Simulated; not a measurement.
# CH8BNOSSi2: molecular dynamics, part 2 of 3

The plan is to follow the molecule's vibrations and see whether its bonds hold. The start is relaxed first. Runs: 93 steps of 0.25 fs at constant energy (fourth-order Milne integrator), with velocities drawn for 300 K; 100 steps of 0.5 fs under a Langevin thermostat at 700 K; 100 steps of 0.5 fs under a Langevin thermostat at 700 K. SMILES of the start: BS[Si](O)([SiH3])N=C.

RKS r2SCAN/STO-3G. Earlier steps stand in the parts before.

## (7) Frames from the trajectory

Extended XYZ, with forces in eV/Å:

```xyz
15
time_fs=3.2 T=260 dE=0.0675
B    -2.316    1.010   -0.793   -0.579    0.285   -0.397
S    -1.489   -0.489   -0.915    0.007   -0.670   -0.413
Si    0.136   -0.218    0.498    0.335    0.053    0.251
O    -0.464    0.455    1.955   -0.558   -0.697    0.370
Si    1.269   -2.189    0.703   -0.860   -0.019    0.953
N     1.318    1.076    0.013    0.216   -0.230    0.685
C     1.160    1.636   -1.140   -0.302   -0.125   -0.922
H    -3.246    1.207   -1.486    0.158   -0.121    0.124
H    -1.992    1.831   -0.053    0.167    0.435    0.371
H    -1.095   -0.294    2.308    0.492    0.675   -0.211
H     1.598   -2.678   -0.585    0.304   -0.290   -0.688
H     0.395   -3.183    1.352    0.422    0.440   -0.265
H     2.451   -2.011    1.510    0.084   -0.048   -0.034
H     1.896    2.393   -1.490   -0.184    0.011    0.062
H     0.344    1.381   -1.873    0.298    0.300    0.113
15
time_fs=6.8 T=188 dE=0.1884
B    -2.313    0.999   -0.795   -0.761    0.525   -0.521
S    -1.488   -0.488   -0.888   -0.080   -1.223   -0.835
Si    0.137   -0.215    0.492    0.566    0.107    0.574
O    -0.472    0.461    1.946   -0.682   -1.004    0.482
Si    1.276   -2.188    0.697   -1.440    0.024    1.545
N     1.310    1.081    0.012    0.377   -0.086    0.638
C     1.157    1.652   -1.137   -0.243   -0.473   -0.883
H    -3.224    1.213   -1.506    0.105   -0.199    0.112
H    -1.997    1.811   -0.058    0.244    0.740    0.602
H    -1.082   -0.318    2.295    0.583    0.940   -0.208
H     1.569   -2.660   -0.587    0.516   -0.481   -1.141
H     0.377   -3.189    1.342    0.703    0.709   -0.401
H     2.449   -2.002    1.516    0.137   -0.102   -0.073
H     1.919    2.381   -1.499   -0.391    0.009    0.100
H     0.339    1.369   -1.860    0.367    0.515    0.009
15
time_fs=10.0 T=159 dE=0.2377
B    -2.318    0.994   -0.802   -0.348    0.573   -0.188
S    -1.488   -0.491   -0.866   -0.288   -1.385   -1.144
Si    0.139   -0.212    0.489    0.598    0.158    0.860
O    -0.483    0.460    1.941   -0.321   -0.718    0.284
Si    1.278   -2.187    0.698   -1.516    0.055    1.377
N     1.304    1.086    0.017    0.444    0.322   -0.003
C     1.151    1.663   -1.141    0.172   -0.854   -0.026
H    -3.203    1.217   -1.523   -0.191   -0.181   -0.092
H    -1.999    1.799   -0.057    0.181    0.758    0.543
H    -1.064   -0.330    2.280    0.227    0.607    0.042
H     1.548   -2.647   -0.600    0.555   -0.450   -1.013
H     0.368   -3.187    1.329    0.744    0.721   -0.359
H     2.448   -1.994    1.520    0.136   -0.154   -0.112
H     1.937    2.371   -1.506   -0.575   -0.006    0.103
H     0.338    1.363   -1.848    0.181    0.555   -0.275
15
time_fs=13.2 T=151 dE=0.2511
B    -2.325    0.994   -0.811    0.364    0.419    0.361
S    -1.488   -0.499   -0.847   -0.546   -1.197   -1.328
Si    0.143   -0.208    0.489    0.502    0.218    1.028
O    -0.497    0.455    1.938    0.294   -0.001   -0.064
Si    1.275   -2.185    0.703   -1.159    0.112    0.600
N     1.302    1.093    0.021    0.458    0.525   -0.422
C     1.148    1.667   -1.146    0.630   -0.940    0.641
H    -3.183    1.219   -1.542   -0.545   -0.105   -0.353
H    -1.999    1.795   -0.050    0.039    0.598    0.302
H    -1.043   -0.336    2.266   -0.368   -0.133    0.436
H     1.533   -2.640   -0.623    0.477   -0.254   -0.417
H     0.365   -3.178    1.312    0.565    0.509   -0.167
H     2.449   -1.988    1.524    0.082   -0.207   -0.153
H     1.949    2.360   -1.512   -0.711   -0.023    0.096
H     0.338    1.362   -1.839   -0.082    0.479   -0.560
15
time_fs=16.5 T=146 dE=0.2591
B    -2.329    0.998   -0.816    0.836    0.158    0.668
S    -1.490   -0.510   -0.833   -0.716   -0.796   -1.356
Si    0.150   -0.203    0.493    0.359    0.266    0.976
O    -0.509    0.449    1.934    0.727    0.637   -0.253
Si    1.267   -2.183    0.710   -0.491    0.278   -0.415
N     1.303    1.103    0.023    0.448    0.277   -0.168
C     1.149    1.663   -1.147    0.736   -0.680    0.456
H    -3.169    1.220   -1.564   -0.646   -0.054   -0.404
H    -1.999    1.797   -0.041   -0.087    0.414    0.051
H    -1.026   -0.344    2.256   -0.804   -0.739    0.739
H     1.522   -2.634   -0.650    0.350   -0.011    0.332
H     0.369   -3.164    1.294    0.203    0.113    0.128
H     2.450   -1.983    1.525   -0.016   -0.260   -0.199
H     1.954    2.350   -1.517   -0.717    0.007    0.082
H     0.338    1.367   -1.835   -0.183    0.391   -0.637
15
time_fs=20.0 T=146 dE=0.2593
B    -2.326    1.004   -0.815    0.714   -0.099    0.417
S    -1.494   -0.525   -0.822   -0.697   -0.301   -1.210
Si    0.158   -0.198    0.500    0.194    0.247    0.642
O    -0.517    0.448    1.928    0.556    0.568    0.039
Si    1.257   -2.180    0.717    0.331    0.552   -1.329
N     1.308    1.116    0.024    0.425   -0.289    0.578
C     1.157    1.652   -1.143    0.330   -0.269   -0.444
H    -3.161    1.221   -1.591   -0.305   -0.084   -0.050
H    -1.999    1.804   -0.029   -0.132    0.282   -0.107
H    -1.017   -0.360    2.254   -0.695   -0.563    0.690
H     1.515   -2.629   -0.675    0.226    0.192    0.968
H     0.375   -3.148    1.275   -0.262   -0.383    0.460
H     2.451   -1.982    1.525   -0.135   -0.308   -0.247
H     1.951    2.338   -1.522   -0.516    0.139    0.033
H     0.337    1.376   -1.838   -0.033    0.317   -0.440
15
time_fs=23.2 T=139 dE=0.2706
B    -2.315    1.008   -0.811    0.226   -0.254   -0.130
S    -1.501   -0.540   -0.816   -0.513    0.127   -0.960
Si    0.166   -0.191    0.510   -0.002    0.134    0.183
O    -0.521    0.450    1.923   -0.009   -0.071    0.641
Si    1.249   -2.175    0.718    0.886    0.710   -1.731
N     1.316    1.126    0.029    0.361   -0.592    0.836
C     1.167    1.639   -1.143   -0.196   -0.108   -0.878
H    -3.157    1.221   -1.617    0.208   -0.146    0.477
H    -2.001    1.813   -0.020   -0.107    0.189   -0.179
H    -1.015   -0.380    2.258   -0.222    0.210    0.367
H     1.511   -2.622   -0.689    0.156    0.284    1.239
H     0.378   -3.136    1.263   -0.563   -0.695    0.654
H     2.451   -1.983    1.522   -0.210   -0.332   -0.279
H     1.943    2.329   -1.526   -0.181    0.335   -0.064
H     0.335    1.388   -1.846    0.166    0.208   -0.177
```

On run 1: The temperature starts at 300 K and averages 146 K in the second half, where it still falls, from 154 to 139 K. About half is expected from a start at a minimum: kinetic energy passes into potential energy until both shares match. The total energy strays from its start by at most 0.00 meV/atom, under 0.1 % of the mean kinetic energy, which is good for a step of 0.25 fs. The bonds all hold.

## (8) Run 2

100 steps of 0.5 fs under a Langevin thermostat at 700 K, starting from the last frame of an earlier run, with new velocities.

Input file input.yaml:

```yaml
crystal:
  periodic: [false, false, false]
  atoms:
    - { symbol: B, position_ang: [-2.315343, 1.008083, -0.81062] }
    - { symbol: S, position_ang: [-1.500948, -0.539948, -0.816208] }
    - { symbol: Si, position_ang: [0.166263, -0.191343, 0.50984] }
    - { symbol: O, position_ang: [-0.520703, 0.449484, 1.922893] }
    - { symbol: Si, position_ang: [1.248916, -2.174902, 0.717586] }
    - { symbol: "N", position_ang: [1.315984, 1.126303, 0.028527] }
    - { symbol: C, position_ang: [1.167411, 1.639355, -1.143366] }
    - { symbol: H, position_ang: [-3.156765, 1.220611, -1.617543] }
    - { symbol: H, position_ang: [-2.001145, 1.813422, -0.019949] }
    - { symbol: H, position_ang: [-1.015403, -0.379899, 2.258411] }
    - { symbol: H, position_ang: [1.510658, -2.621474, -0.688829] }
    - { symbol: H, position_ang: [0.377796, -3.136338, 1.263156] }
    - { symbol: H, position_ang: [2.450917, -1.983425, 1.522061] }
    - { symbol: H, position_ang: [1.942572, 2.329348, -1.525604] }
    - { symbol: H, position_ang: [0.334619, 1.387868, -1.845693] }
basis:
  gaussian: { orbitals: STO-3G }
hamiltonian:
  xc: r2scan
md:
  timestep: 0.5
  n_steps: 100
  ensemble: nvt_langevin
  temperature: 700.0
  initial_velocities: maxwell_boltzmann
  seed: 677418
  friction: 0.005
```

Launch:

```console
$ dft run input.yaml --threads 1 --pin off --max-ram 2048MiB --backend cpu --events-out ev --progress --plain --runs-dir out
```

Output (excerpt; [...] marks lines left out):

```text
Warning: RAYON_NUM_THREADS=1 ignored (pool sized by the plan → 1); use --threads N
[...]
Functional definition: r2SCAN
[...]
763 factors; integrals over basis functions are off by at most 1.2e-5 eV
[...]
mean field -31596.45618187 eV, -1161.1483478364 hartree, gradient 5.7e-5 eV, S^2 0.000000; 0 other end points of the search recorded, 0 dependent functions left out
[...]
md step    24: t =    12.00 fs  T =   588.1 K  F+E_penalty+E_count = -31596.19062845 eV  E_kin = 1.140227 eV  (29 SCF iters)
[...]
md step    36: t =    18.00 fs  T =   535.7 K  F+E_penalty+E_count = -31596.12968154 eV  E_kin = 1.038635 eV  (27 SCF iters)
[...]
md step    47: t =    23.50 fs  T =   547.6 K  F+E_penalty+E_count = -31596.05761979 eV  E_kin = 1.061697 eV  (30 SCF iters)
md step    48: t =    24.00 fs  T =   558.0 K  F+E_penalty+E_count = -31596.03666411 eV  E_kin = 1.081966 eV  (30 SCF iters)
```

## (9) More of the same log: dynamics from the last frame of an earlier run

Output, continued (excerpt; [...] marks lines left out):

```text
md step    49: t =    24.50 fs  T =   554.9 K  F+E_penalty+E_count = -31596.00638712 eV  E_kin = 1.075855 eV  (30 SCF iters)
[...]
md step    62: t =    31.00 fs  T =   598.6 K  F+E_penalty+E_count = -31596.07590281 eV  E_kin = 1.160611 eV  (30 SCF iters)
[...]
md step    75: t =    37.50 fs  T =   558.3 K  F+E_penalty+E_count = -31595.81821869 eV  E_kin = 1.082577 eV  (30 SCF iters)
[...]
Atom 11 at     0.466377    -3.407815     0.365425 Å, force    -0.802368    -0.348618    -0.108505 eV/Å
Atom 12 at     1.986898    -2.290183     1.597809 Å, force     0.050763     0.221564    -0.566096 eV/Å
Atom 13 at     2.590235     2.203376    -0.884296 Å, force    -0.530202    -0.455108     1.170369 eV/Å
Atom 14 at     1.550927     1.063658    -1.761027 Å, force    -0.647515    -0.653876    -0.081560 eV/Å
Dipole moment:    -0.076853    -0.368277    -0.040045 e Å
```

It took 6.8 min on 1 thread of Intel Xeon 6975P-C (Granite Rapids), shared host; peak memory 0.16 GiB.

## (10) Frames and traces

One step in 6; energies are changes from step 0:

```tsv
time (fs)	T (K)	potential energy change (meV/atom)
0.0	653	0.0
3.0	515	19.8
6.0	556	19.4
9.0	529	26.8
12.0	588	17.7
15.0	606	15.6
18.0	536	21.8
21.0	572	27.0
24.0	558	28.0
27.0	492	36.6
30.0	639	22.8
33.0	644	22.6
36.0	607	32.1
39.0	585	43.8
42.0	572	54.6
45.0	581	53.2
48.0	622	51.1
50.0	687	41.4
```

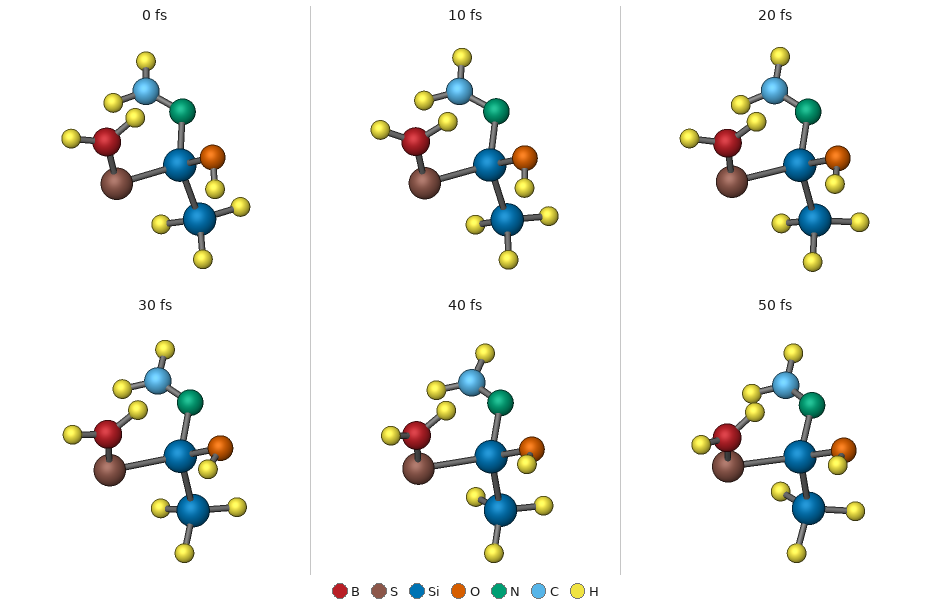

The system at six times, viewed from a free direction. Sticks join atoms within a bonding distance in each frame.

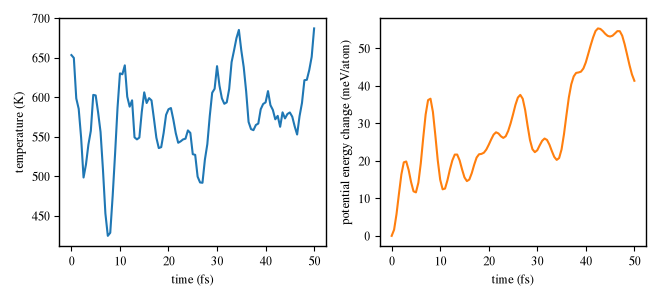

Traces against time; each panel has its own scale. The dashed line is the set temperature.

## (11) Positions and forces

Positions (Å) and forces (eV/Å):

```xyz
15
time_fs=7.0 T=453 dE=0.4857
B    -2.386    1.042   -0.814    1.302    0.595    1.676
S    -1.521   -0.531   -0.842   -0.797    1.250   -0.866
Si    0.157   -0.184    0.521    0.234   -0.432   -0.523
O    -0.476    0.432    1.957   -1.365   -1.576    1.400
Si    1.243   -2.197    0.667   -0.931    0.022    1.818
N     1.330    1.141    0.136   -0.053    0.742   -2.735
C     1.261    1.621   -1.114   -2.317   -2.111    1.753
H    -3.126    1.471   -1.647    0.263   -0.852    0.414
H    -2.136    1.788    0.155   -0.377   -0.995   -1.620
H    -1.070   -0.406    2.245    0.823    1.694   -0.105
H     1.670   -2.655   -0.570    0.176   -0.552   -1.716
H     0.206   -3.136    1.212    1.108    0.582   -0.324
H     2.486   -2.184    1.433   -0.571    0.074    0.237
H     1.899    2.408   -1.397    1.831    1.833   -0.500
H     0.496    1.405   -1.944    0.674   -0.273    1.089
15
time_fs=14.5 T=582 dE=0.2661
B    -2.402    1.040   -0.770    0.621   -2.150   -1.173
S    -1.554   -0.501   -0.891    0.383    1.095    0.034
Si    0.141   -0.175    0.530   -0.396   -0.745    0.562
O    -0.462    0.417    2.023   -0.056    0.044    0.206
Si    1.230   -2.209    0.621    1.027    0.625   -1.311
N     1.332    1.161    0.175   -0.597   -0.974    1.537
C     1.371    1.605   -1.025    0.624    1.906   -1.021
H    -3.095    1.379   -1.612   -0.744   -0.096   -0.705
H    -2.327    1.710    0.105    0.581    1.463    1.916
H    -1.201   -0.206    2.378    0.457    0.052   -0.604
H     1.721   -2.664   -0.713   -0.592    0.340    0.895
H     0.263   -3.079    1.123   -1.063   -1.134    0.235
H     2.343   -2.385    1.517    0.188    0.443    0.174
H     2.033    2.511   -1.188   -0.397   -0.901   -0.413
H     0.749    1.279   -1.881   -0.037    0.032   -0.332
15
time_fs=21.5 T=555 dE=0.4144
B    -2.402    1.006   -0.724   -1.845    1.519   -0.918
S    -1.584   -0.460   -0.942    2.204   -0.657    0.970
Si    0.113   -0.175    0.548   -0.377   -0.542    0.720
O    -0.448    0.434    2.090    0.996    0.129   -1.230
Si    1.220   -2.220    0.578   -1.685   -0.714    1.430
N     1.317    1.154    0.242   -0.154    0.325   -0.206
C     1.464    1.612   -0.970    1.944    1.481    0.600
H    -3.163    1.173   -1.651    0.266    0.340    1.189
H    -2.346    1.796    0.176    0.284   -0.630   -0.699
H    -1.251   -0.122    2.324   -0.742   -0.627    0.118
H     1.578   -2.617   -0.758    0.490    0.050   -0.111
H     0.159   -3.212    0.981    0.911    0.895   -0.396
H     2.247   -2.387    1.627   -0.191    0.276   -0.848
H     2.234    2.494   -1.171   -1.657   -1.914    0.375
H     0.979    1.187   -1.849   -0.446    0.068   -0.994
15
time_fs=28.5 T=576 dE=0.3833
B    -2.462    1.007   -0.693   -0.278    0.536   -0.100
S    -1.589   -0.430   -0.992    1.819   -0.209    1.469
Si    0.067   -0.178    0.581    0.637   -0.184   -0.622
O    -0.417    0.442    2.138   -0.224   -0.761   -1.330
Si    1.205   -2.228    0.547   -1.013    1.392   -0.709
N     1.294    1.153    0.305    0.544    0.638   -2.486
C     1.544    1.601   -0.929   -1.516   -2.050    0.834
H    -3.325    1.103   -1.471   -0.433    0.690    0.288
H    -2.210    1.804    0.157   -0.275   -0.454   -0.554
H    -1.318   -0.031    2.164   -0.650    0.004    0.854
H     1.634   -2.517   -0.805    0.483    0.256    0.126
H     0.235   -3.236    0.750   -0.562   -0.670    0.537
H     2.212   -2.267    1.550    0.598   -0.200    0.246
H     2.322    2.316   -1.128    1.038    1.121    0.418
H     1.093    1.289   -1.928   -0.168   -0.110    1.030
15
time_fs=35.5 T=638 dE=0.4068
B    -2.550    1.013   -0.678    0.439   -1.383   -0.875
S    -1.573   -0.406   -1.039    0.226    1.060    1.583
Si    0.031   -0.175    0.618    0.528    0.168   -1.819
O    -0.392    0.420    2.165   -1.665   -0.534   -0.035
Si    1.169   -2.218    0.499    0.504    0.477    0.116
N     1.275    1.172    0.310   -0.705   -1.832    2.025
C     1.616    1.550   -0.859   -1.019   -0.327   -1.429
H    -3.562    1.223   -1.206   -0.176   -0.170   -0.344
H    -2.185    1.773    0.073    0.350    0.890    1.088
H    -1.387    0.132    2.298    0.967    0.210    0.046
H     1.901   -2.316   -0.786   -0.767   -0.032    0.534
H     0.235   -3.360    0.691    0.761    0.664   -0.097
H     2.275   -2.184    1.482   -0.805   -0.298   -0.232
H     2.458    2.227   -0.892    0.781    0.927   -0.733
H     1.090    1.280   -1.820    0.580    0.180    0.173
15
time_fs=43.0 T=563 dE=0.8280
B    -2.642    1.000   -0.657    0.139    0.279    0.894
S    -1.562   -0.366   -1.069   -0.613    1.308    1.511
Si   -0.005   -0.167    0.644   -0.650    0.052   -1.587
O    -0.387    0.394    2.204   -0.770    0.132    0.575
Si    1.130   -2.182    0.455   -0.589    0.183    1.540
N     1.240    1.148    0.364    0.758   -0.378   -0.681
C     1.702    1.492   -0.815    0.490    1.045    1.335
H    -3.816    1.211   -0.958    1.710   -0.716   -0.280
H    -2.195    1.804    0.130   -0.476   -0.643   -0.573
H    -1.350    0.260    2.565    0.805   -0.372   -1.060
H     1.921   -2.121   -0.693    0.380   -0.114   -1.533
H     0.405   -3.446    0.591   -0.074    0.507   -0.346
H     2.136   -2.243    1.463    0.240    0.059    0.649
H     2.591    2.233   -0.847   -1.285   -0.982   -0.039
H     1.284    1.248   -1.806   -0.065   -0.360   -0.403
15
time_fs=50.0 T=687 dE=0.6206
B    -2.673    0.964   -0.605    1.044   -0.561    0.180
S    -1.557   -0.314   -1.064   -0.153    0.512    1.354
Si   -0.057   -0.154    0.644    0.115   -0.227   -0.738
O    -0.387    0.384    2.259   -0.638   -0.197   -0.557
Si    1.109   -2.141    0.434    1.036    0.715   -0.191
N     1.226    1.109    0.413    1.193    0.747   -1.155
C     1.778    1.425   -0.738   -0.106    0.291    0.137
H    -3.774    0.982   -0.960   -0.265    0.086   -0.490
H    -2.275    1.782    0.122   -0.276    0.199    0.324
H    -1.366    0.212    2.521    0.287   -0.220   -0.412
H     1.850   -1.998   -0.858   -0.307   -0.107    1.135
H     0.466   -3.408    0.365   -0.802   -0.349   -0.108
H     1.987   -2.290    1.598    0.051    0.222   -0.566
H     2.590    2.203   -0.884   -0.530   -0.455    1.170
H     1.551    1.064   -1.761   -0.647   -0.654   -0.082
```

On run 2: Against a set 700 K the second half averages 590 K with a spread of 45 K; 39 meV/atom has gone into potential energy, and a thermostat that acts over some 200 fs has not made it up in 50 fs. No bond forms or breaks.

## (12) Run 3

100 steps of 0.5 fs under a Langevin thermostat at 700 K, from the relaxed start.

Input file input.yaml:

```yaml
crystal:
  periodic: [false, false, false]
  atoms:
    - { symbol: B, position_ang: [-2.324353, 1.022382, -0.794009] }
    - { symbol: S, position_ang: [-1.490428, -0.491865, -0.941011] }
    - { symbol: Si, position_ang: [0.137111, -0.2201, 0.504395] }
    - { symbol: O, position_ang: [-0.459724, 0.445299, 1.966049] }
    - { symbol: Si, position_ang: [1.258191, -2.190409, 0.711456] }
    - { symbol: "N", position_ang: [1.328007, 1.06929, 0.017699] }
    - { symbol: C, position_ang: [1.160944, 1.620079, -1.149761] }
    - { symbol: H, position_ang: [-3.2645, 1.199498, -1.466427] }
    - { symbol: H, position_ang: [-1.98591, 1.85529, -0.044701] }
    - { symbol: H, position_ang: [-1.102858, -0.265784, 2.31904] }
    - { symbol: H, position_ang: [1.627221, -2.698619, -0.591101] }
    - { symbol: H, position_ang: [0.416272, -3.17327, 1.3581] }
    - { symbol: H, position_ang: [2.454531, -2.020862, 1.504562] }
    - { symbol: H, position_ang: [1.87216, 2.403155, -1.481476] }
    - { symbol: H, position_ang: [0.351534, 1.395115, -1.883515] }
basis:
  gaussian: { orbitals: STO-3G }
hamiltonian:
  xc: r2scan
md:
  timestep: 0.5
  n_steps: 100
  ensemble: nvt_langevin
  temperature: 700.0
  initial_velocities: maxwell_boltzmann
  seed: 629285
  friction: 0.02
```

Launch:

```console
$ dft run input.yaml --threads 1 --pin off --max-ram 2048MiB --backend cpu --events-out ev --progress --plain --runs-dir out
```

Output (excerpt; [...] marks lines left out):

```text
Warning: RAYON_NUM_THREADS=1 ignored (pool sized by the plan → 1); use --threads N
[...]
Functional definition: r2SCAN
[...]
760 factors; integrals over basis functions are off by at most 1.3e-5 eV
[...]
mean field -31596.72680960 eV, -1161.1582932223 hartree, gradient 6.1e-5 eV, S^2 0.000000; 0 other end points of the search recorded, 0 dependent functions left out
[...]
md step    24: t =    12.00 fs  T =   620.6 K  F+E_penalty+E_count = -31596.37840800 eV  E_kin = 1.203196 eV  (29 SCF iters)
[...]
md step    36: t =    18.00 fs  T =   501.0 K  F+E_penalty+E_count = -31595.94326227 eV  E_kin = 0.971353 eV  (31 SCF iters)
[...]
md step    47: t =    23.50 fs  T =   490.0 K  F+E_penalty+E_count = -31595.69023442 eV  E_kin = 0.950077 eV  (30 SCF iters)
md step    48: t =    24.00 fs  T =   507.9 K  F+E_penalty+E_count = -31595.71388385 eV  E_kin = 0.984757 eV  (30 SCF iters)
```

## (13) The log goes on: dynamics from the start

Output, continued (excerpt; [...] marks lines left out):

```text
md step    49: t =    24.50 fs  T =   479.3 K  F+E_penalty+E_count = -31595.75573364 eV  E_kin = 0.929389 eV  (30 SCF iters)
[...]
md step    62: t =    31.00 fs  T =   512.9 K  F+E_penalty+E_count = -31596.08703762 eV  E_kin = 0.994459 eV  (29 SCF iters)
[...]
md step    75: t =    37.50 fs  T =   371.1 K  F+E_penalty+E_count = -31595.71386221 eV  E_kin = 0.719617 eV  (31 SCF iters)
[...]
Atom 11 at    -0.045821    -2.833057     1.311629 Å, force     0.012854    -0.778647    -0.273637 eV/Å
Atom 12 at     2.208659    -2.369038     1.468034 Å, force     0.709601    -0.007399     0.454083 eV/Å
Atom 13 at     2.244495     2.545913    -1.354830 Å, force     0.021885     0.055884     0.636179 eV/Å
Atom 14 at     1.315550     1.103121    -2.070256 Å, force     0.307408     0.720698     1.192635 eV/Å
Dipole moment:     0.388794    -0.777182     0.016346 e Å
```

It took 6.8 min on 1 thread of Intel Xeon 6975P-C (Granite Rapids), shared host; peak memory 0.17 GiB.

(Part 2 of 3 ends here.)
